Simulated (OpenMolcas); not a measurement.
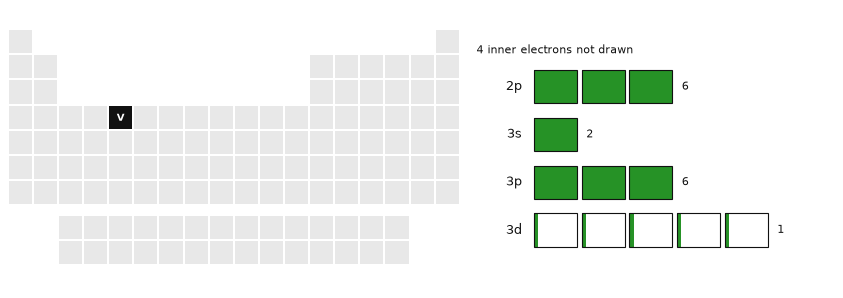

Fig. 1: Left, the place of vanadium in the periodic table; right, the outer shells of the leading configuration of the lowest level: a box for each of the 2l + 1 orbitals, shaded by the share of the shell that is filled, with the electron count at the right.

Multiconfigurational calculation for V⁴⁺ complex

System: V⁴⁺ with 6 ligands (S; octahedron, 2.2 Å), neutralised by 6 outer point charges of +1.3 e, whose field is part of the energies.
Method: state-averaged SS-CASPT2, IPEA shift 0.25, imaginary shift 0.1 hartree, closed shells 3s 3p of the metal and the valence shells of the ligands correlated, active space 1 electron in the shell 3d, basis ANO-RCC-VTZP on the metal and ANO-RCC-VDZP on the ligands, DKH2 scalar Hamiltonian, spin-orbit coupling by RASSI with atomic mean-field integrals (OpenMolcas).

## The input
```
&GATEWAY
Coord
7

V 0.0 0.0 0.0
S 2.200000 0.000000 0.000000
S 0.000000 2.200000 0.000000
S -2.200000 0.000000 0.000000
S 0.000000 -2.200000 0.000000
S 0.000000 0.000000 2.200000
S 0.000000 0.000000 -2.200000
Basis=V.ANO-RCC-VTZP,S.ANO-RCC-VDZP
Group=XYZ
NoMove
AngMom=0.0 0.0 0.0
AMFI
RICD
XField
3 Angstrom 0
5.000000 0.000000 0.000000 1.333333
0.000000 5.000000 0.000000 1.333333
0.000000 0.000000 5.000000 1.333333
&SEWARD
&RASSCF
FileOrb=start.orb
Symmetry=1
Spin=2
nActEl=1 0 0
Inactive=30 33
Ras2=5 0
CIRoot=5 5 1
SDav=5
CIMx=300
Iter=150 100
PrWF=0.3
OrbListing=Nothing
MaxOrb=0
LevShft=1.0
>>> COPY $Project.JobIph JOB001
&RASSI
NrOfJobIphs=1 5
1 2 3 4 5
IphNames
JOB001
EJob
SpinOrbit
DIPRint=1.0
SOCoupling=1000.0
Subsets=2
Property=9
'ANGMOM' 1 'ANGMOM' 2 'ANGMOM' 3 'MLTPL  1' 1 'MLTPL  1' 2 'MLTPL  1' 3
'AMFI' 1 'AMFI' 2 'AMFI' 3
SOProperty=3
'ANGMOM' 1 'ANGMOM' 2 'ANGMOM' 3
>>> COPY JOB001 $Project.JobIph
&CASPT2
Multistate=5 1 2 3 4 5
NoMult
Frozen=17 18
IPEA=0.25
Imaginary=0.1
MaxIter=60
WThr=0.0 0.3 0.05
PrWF=0.5
NoMix
```

The file start.orb holds starting orbitals from an earlier step. A driver script formed the levels outside the program, from RASSI's spin-orbit matrix and the CASPT2 energies (for multi-state variants, the effective Hamiltonian), averaged over the components of each term or state. The log and the time are those of the CASPT2 step.

Command:
```bash
OMP_NUM_THREADS=1 MOLCAS_MEM=2457 MOLCAS_PROJECT=a pymolcas a.inp > a.log  # once for each step of the input, in one work folder
```

## The program's output (extracts)
```
--- CASPT2 ---
Orbital specifications:
      -----------------------

      Symmetry species                           1   2
                                                ag  au
      Frozen orbitals                           17  18
      Inactive orbitals                         13  15
      Active orbitals                            5   0
      Secondary orbitals                        49  50
      Deleted orbitals                           0   0
      Number of basis functions                 84  83
Type of calculation                        SS-CASPT2
      Fock operator                              state-specific
      IPEA shift                                 0.25
      Real shift                                 0.00
      Imaginary shift                            0.10
      The input orbitals will be transformed to quasi-canonical
Reference energy:       -3343.2741151962
      E2 (Non-variational):      -1.5878990148
      Shift correction:          -0.0050896832
      E2 (Variational):          -1.5929886980
      Total energy:           -3344.8671038942
      Residual norm:              0.0000009917
      Reference weight:           0.55737
      Contributions to the CASPT2 correlation energy
      Active & Virtual Only:          0.0000000022
      One Inactive Excited:          -0.0997711633
      Two Inactive Excited:          -1.4881278537
Reference energy:       -3343.2741151961
      E2 (Non-variational):      -1.5884015881
      Shift correction:          -0.0051005642
      E2 (Variational):          -1.5935021522
      Total energy:           -3344.8676173484
      Residual norm:              0.0000009898
      Reference weight:           0.55719
      Contributions to the CASPT2 correlation energy
      Active & Virtual Only:          0.0000000024
      One Inactive Excited:          -0.1003067719
      Two Inactive Excited:          -1.4880948187
::    CASPT2 Root  1     Total energy:  -3344.86710389
::    CASPT2 Root  2     Total energy:  -3344.86761735
::    CASPT2 Root  3     Total energy:  -3344.86710298
::    CASPT2 Root  4     Total energy:  -3344.80064145
::    CASPT2 Root  5     Total energy:  -3344.80063039
```

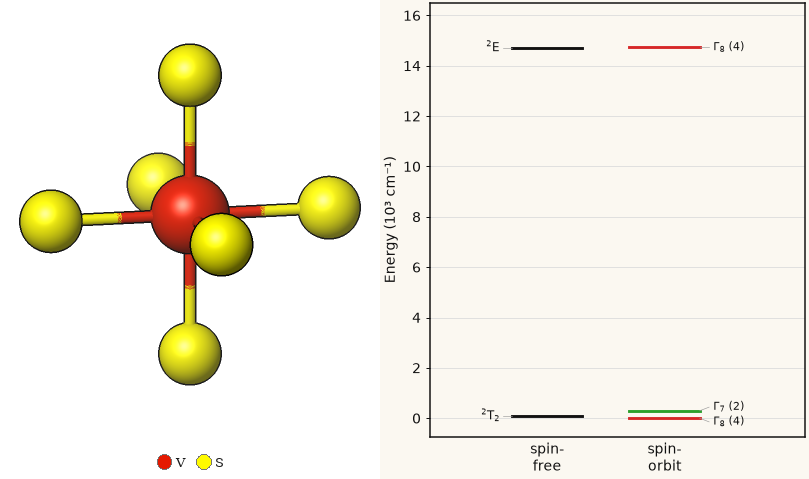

Fig. 2: V⁴⁺ (3d) with 6 ligands, S²⁻, at 2.2 Å (arrangement: octahedron, Oh), neutralised by outer point charges of +1.3 e, and its levels. Labels give the representation in O, Td, D4 or D3 as the site allows (double group for half-integer spin) where it could be assigned and, in brackets, the degeneracy; spin-free states, where drawn, share the zero of the spin-orbit levels. The ground level is Γ₈, 4-fold degenerate, 100 % from states of spin multiplicity 2. The next level lies at 296 cm⁻¹ (Γ₇). The lowest spin-free state is ²T₂; of the same spin there follows at 14,600 cm⁻¹ (²E) above it. A ligand-field fit to the spin-free states gives |10Dq| = 14,600 cm⁻¹.

## Results in brief

- outcome: converged
- energy of the lowest spin-free term: −3344.86727 hartree
- energy of the lowest spin-orbit level: −3344.86773 hartree
- CASPT2 correlation energy: −1.5932 hartree
- largest spread among components of a term: 112.9 cm⁻¹
- lowest reference weight: 0.552
- hardware: 1 thread of Arm Neoverse V2, 24 GiB of memory available, shared host
- wall time: 22 s
- peak memory: 0.2 GiB

## Remarks

The components of ²T2, which symmetry makes degenerate, are split by 113 cm⁻¹ in CASPT2. This is an artefact; the levels of such states rest on averages and are uncertain by about as much. Caveats: covalent bonds, ligand orbitals missing from the active space; bare point charges leave oxide and sulfide ligands too diffuse, field too small; distances are set from ionic radii, not optimised.
